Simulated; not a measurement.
# Layer-resolved density of states of 1T-SrBr₂ monolayer

The density of states of 1T-SrBr₂ monolayer, projected onto the atoms of each layer (PBE-D3(BJ), 12 × 12 k-points in the plane). Symbols along the top name the layers, the dashed line is the valence edge. The brightest or darkest 1 % of values share one colour.

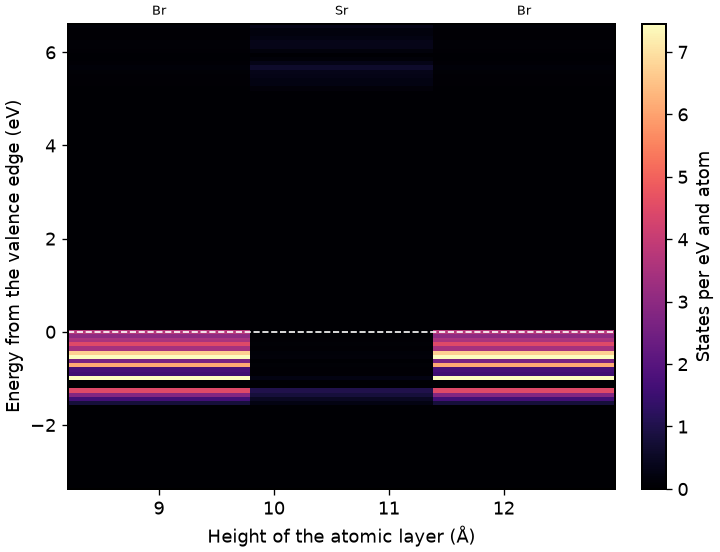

On this mesh of k-points the gap is 5.13 eV, and no layer has states in it. In the top 1 eV of the valence band the Br layers at 9.0 and 12.2 Å have the most states per atom (4.50 per eV), in the lowest 1 eV of the conduction band the Sr layer at 10.6 Å (0.23). Only some of the empty bands were computed, so the map stops below the last of them and may lack states near its top. Whether such a sheet can be made isn't tested here.

Run time: 7.1 s on 2 threads of Intel Xeon Platinum 8559C (Emerald Rapids), shared host (SCF, bands and DOS, PBE-D3(BJ), SrBr2, 3 atoms, k-mesh 12×12×1, cutoff 420 eV).
